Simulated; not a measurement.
# FeCo/KZnF₃/FeCo, plane by plane

A film of KZnF₃ between FeCo on both sides, with empty space beyond the electrodes. The atoms were relaxed with PBE.

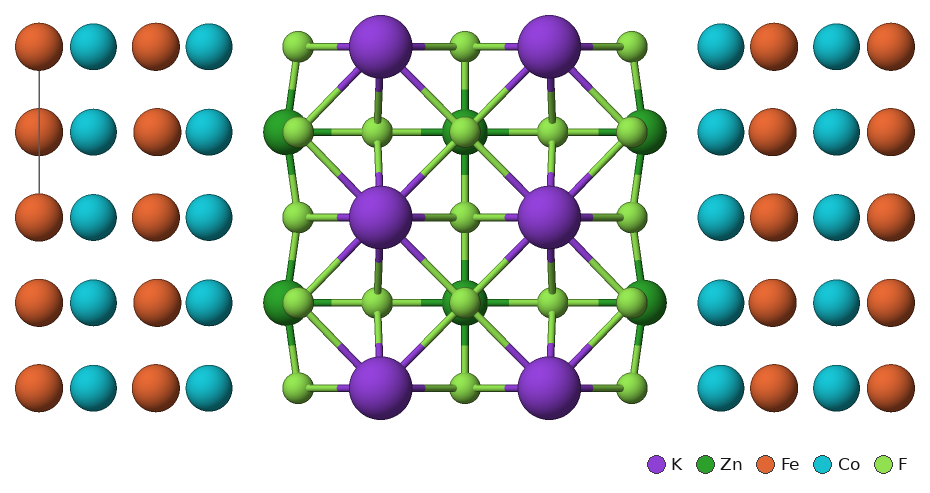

KZnF₃ has the perovskite structure here. Left to right the picture shows four planes of FeCo, five planes that hold K, Zn and F, and four planes of FeCo. From its first to its last plane the KZnF₃ film measures 8.14 Å. On both sides the electrode's nearest plane stands 2.03 Å away. The film's planes are no longer flat: the atoms of one plane differ in height by up to 0.28 Å. To share one net in the plane, the materials are stretched (+) or compressed (−) along the interface: FeCo by +1.3 % and KZnF₃ by −1.3 %.

| plane | atoms | distance to the next (Å) |
| --- | --- | --- |
| 1 | 2 Fe | 1.30 |
| 2 | 2 Co | 1.51 |
| 3 | 2 Fe | 1.25 |
| 4 | 2 Co | 2.03 |
| 5 | 2 F and 1 Zn | 2.02 |
| 6 | 1 F and 1 K | 2.05 |
| 7 | 2 F and 1 Zn | 2.05 |
| 8 | 1 F and 1 K | 2.02 |
| 9 | 2 F and 1 Zn | 2.03 |
| 10 | 2 Co | 1.25 |
| 11 | 2 Fe | 1.51 |
| 12 | 2 Co | 1.30 |
| 13 | 2 Fe |  |

Cost of the run (relaxation of atoms, PBE, spin-polarised, K2Zn3Fe8Co8F8, 29 atoms, k-mesh 6×6×1, cutoff 420 eV): 25 s of wall time on 1 × NVIDIA GB200 with 8 threads of Arm Neoverse V2, shared host.
